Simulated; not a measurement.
```xyz
6
charge 0, multiplicity 2
C    -0.3204    0.3373   -0.3110
B     0.1576   -1.0562    0.1442
Br    1.6168   -1.4193    1.2885
H    -1.0061    1.1068    0.0719
H     0.4850    1.0760   -0.3698
H    -0.8703    0.3104   -1.2536
```

Geometry: moved along internal coordinates away from the minimum.

Work out the structure from the coordinates.

The molecule is CH₃BBr. As SMILES it reads `C[B]Br`. It has no ring. It is an open-shell species. Coordination, clear cases only: 1 B bent.

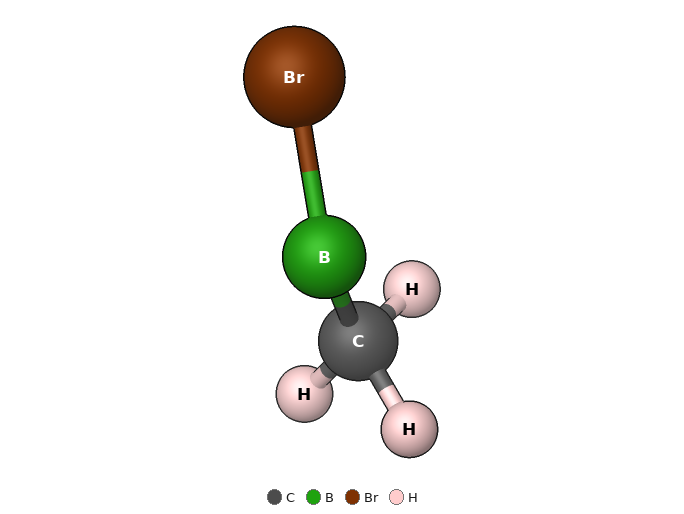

The picture comes from a calculation with the program.

The run behind this (6 atoms in its input) took 34 s of wall time on 4 threads (processor not recorded). The program was a development build.
